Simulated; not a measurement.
# CH8OSi2 (SMILES C[SiH2][SiH2]O): wB97X/6-31G(d) (spherical functions)

Aim: the energy change on altering one bond length of CH8OSi2 at wB97X/6-31G* (spherical functions), from 2 runs. 

The calculation is run with an electronic-structure code.

88 further runs of the same task are left out: 88 set aside as unsound or not needed. Runs told in other sessions of the task aren't counted.

## (1) Starting point

CH8OSi2 has 12 atoms, charge 0, and is taken as a singlet. As SMILES, `C[SiH2][SiH2]O`. The shape is that of a PBE0-D4/def2-TZVP optimisation. This is one conformer, not always the lowest.

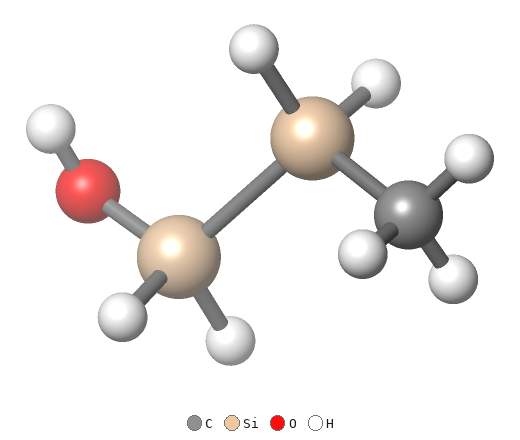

Viewed from a chosen angle; carbon grey, silicon light orange, oxygen red, hydrogen white.

## (2) A single-point energy at wB97X/6-31G(d) (spherical functions)

File job.yaml:

```yaml
crystal:
  periodic: [false, false, false]
  atoms:
    - {symbol: C, position_ang: [-1.363900, 1.513800, -0.148900]}
    - {symbol: Si, position_ang: [-0.392800, 0.194400, 0.769900]}
    - {symbol: Si, position_ang: [0.929600, -1.075200, -0.697500]}
    - {symbol: O, position_ang: [1.869100, -2.191700, 0.084900]}
    - {symbol: H, position_ang: [-0.692800, 2.186400, -0.687200]}
    - {symbol: H, position_ang: [-1.958800, 2.110300, 0.546100]}
    - {symbol: H, position_ang: [-2.043300, 1.060200, -0.874000]}
    - {symbol: H, position_ang: [-1.318500, -0.701500, 1.520400]}
    - {symbol: H, position_ang: [0.506600, 0.832900, 1.777800]}
    - {symbol: H, position_ang: [1.768000, -0.141100, -1.510100]}
    - {symbol: H, position_ang: [0.088400, -1.859400, -1.638400]}
    - {symbol: H, position_ang: [2.426500, -1.874200, 0.796300]}
basis:
  gaussian: {orbitals: 6-31G_st_-spherical.json}
hamiltonian: {xc: {name: wB97X}}
accuracy: high
output: {orbitals: {seedname: orbitals}}
```

The basis set 6-31G* is read from a file made from the Basis Set Exchange's data (not shown).

The run is started by

```
$ dft run job.yaml --threads 1 --pin off --max-ram 2610MiB --events-out events.jsonl --progress --plain --runs-dir runs
```

Log:

```text
Warning: RAYON_NUM_THREADS=1 ignored (pool sized by the plan → 1); use --threads N
Functional definition: wB97X
  name "wB97X"
  parameter omega = 0.3/bohr
  parameter cx = 0.157706
  parameter cx1 = 0.726479
  parameter cx2 = 1.04760
  parameter cx3 = -5.70635
  parameter cx4 = 13.2794
  parameter css1 = -4.33879
  parameter css2 = 18.2308
  parameter css3 = -31.7430
  parameter css4 = 17.2901
  parameter cos1 = 2.37031
  parameter cos2 = -11.3995
  parameter cos3 = 6.58405
  parameter cos4 = -3.78132
  exchange = spin_sum(e_x_unif_sr(omega)*poly(b97_u_x, 1 - cx, cx1, cx2, cx3, cx4)) + cx*exact_x_sr(omega)
      + exact_x_lr(omega)
  correlation = spin_sum(e_c_pw_same_spin*poly(b97_u_same, 1, css1, css2, css3, css4))
      + integral(e_c_pw_opposite_spin*poly(b97_u_opposite, 1, cos1, cos2, cos3, cos4))
1893 factors; integrals over basis functions are off by at most 5.9e-9 eV
420 factors; integrals over basis functions are off by at most 2.4e-9 eV
mean field evaluation 1: about -18964.0697 eV, gradient 4.7e1 eV
mean field evaluation 2: about -18964.2070 eV, gradient 4.8e1 eV
mean field evaluation 4: about -18968.2806 eV, gradient 1.5e0 eV
mean field evaluation 8: about -18968.4574 eV, gradient 9.1e-2 eV
mean field evaluation 16: about -18968.4574 eV, gradient 1.5e-5 eV
mean field -18968.45743009 eV, -697.0779532737 hartree, gradient 3.0e-8 eV, S^2 0.000000; 0 other end points of the search recorded, 0 dependent functions left out
reference -18968.45742662 eV, -697.0779531460 hartree; 25, 25 occupied and 55, 55 virtual orbitals, 1893 factors
Total energy: -18968.45742662 eV, -697.0779531460 hartree
```

It took 18 s on 1 thread of Intel Xeon 6975P-C (Granite Rapids), shared host; peak memory 0.55 GiB.

## (3) The distorted shape at the same level

File molecule.yaml:

```yaml
crystal:
  periodic: [false, false, false]
  atoms:
    - {symbol: C, position_ang: [-1.615405, 1.233587, 0.094866]}
    - {symbol: Si, position_ang: [-0.644305, -0.085813, 1.013666]}
    - {symbol: Si, position_ang: [0.678095, -1.355413, -0.453734]}
    - {symbol: O, position_ang: [1.617595, -2.471913, 0.328666]}
    - {symbol: H, position_ang: [-0.944305, 1.906187, -0.443434]}
    - {symbol: H, position_ang: [-2.210305, 1.830087, 0.789866]}
    - {symbol: H, position_ang: [-2.294805, 0.779987, -0.630234]}
    - {symbol: H, position_ang: [-1.570005, -0.981713, 1.764166]}
    - {symbol: H, position_ang: [0.255095, 0.552687, 2.021566]}
    - {symbol: H, position_ang: [1.768000, -0.141100, -1.510100]}
    - {symbol: H, position_ang: [-0.163105, -2.139613, -1.394634]}
    - {symbol: H, position_ang: [2.174995, -2.154413, 1.040066]}
basis:
  gaussian:
    orbitals: 6-31G_st_-spherical.json
accuracy: high
output: {orbitals: {seedname: orbitals}}
hamiltonian:
  xc: {name: wB97X}
```

The basis set 6-31G* is read from a file made from the Basis Set Exchange's data (not shown).

The run is started by

```
$ dft run molecule.yaml --threads 1 --pin off --max-ram 2610MiB --events-out events.jsonl --progress --plain --runs-dir runs
```

Log:

```text
Warning: RAYON_NUM_THREADS=1 ignored (pool sized by the plan → 1); use --threads N
[... 17 set-up lines as earlier in the session ...]
      + exact_x_lr(omega)
[... 1 set-up line as earlier in the session ...]
      + integral(e_c_pw_opposite_spin*poly(b97_u_opposite, 1, cos1, cos2, cos3, cos4))
1897 factors; integrals over basis functions are off by at most 3.9e-9 eV
429 factors; integrals over basis functions are off by at most 2.4e-9 eV
mean field evaluation 1: about -18963.0694 eV, gradient 4.7e1 eV
mean field evaluation 2: about -18963.0488 eV, gradient 4.9e1 eV
mean field evaluation 4: about -18967.2971 eV, gradient 1.6e0 eV
mean field evaluation 8: about -18967.4654 eV, gradient 9.2e-2 eV
mean field evaluation 16: about -18967.4654 eV, gradient 2.4e-5 eV
mean field -18967.46539778 eV, -697.0414967587 hartree, gradient 3.0e-8 eV, S^2 0.000000; 0 other end points of the search recorded, 0 dependent functions left out
reference -18967.46539433 eV, -697.0414966319 hartree; 25, 25 occupied and 55, 55 virtual orbitals, 1897 factors
Total energy: -18967.46539433 eV, -697.0414966319 hartree
```

Wall time 19 s (1 thread of Intel Xeon 6975P-C (Granite Rapids), shared host); peak memory 0.55 GiB.

## (4) Summary of results

Level: wB97X/6-31G* (spherical functions).

| quantity | value |
| --- | --- |
| first shape: total energy | -697.07795 Eh |
| first shape: HOMO energy | -9.71 eV |
| first shape: LUMO energy | 1.94 eV |
| first shape: HOMO–LUMO gap | 11.65 eV |
| distorted shape: total energy | -697.04150 Eh |
| distorted shape: HOMO energy | -9.63 eV |
| distorted shape: LUMO energy | 1.79 eV |
| distorted shape: HOMO–LUMO gap | 11.42 eV |
| energy change with the Si3–H10 bond stretched from 1.495 to 1.944 Å | 0.992 eV |

**Reading.** With the Si3–H10 bond stretched from 1.495 to 1.944 Å the energy rises by 0.99 eV (22.9 kcal/mol). The first shape isn't relaxed at this level, so the change isn't measured from a minimum.
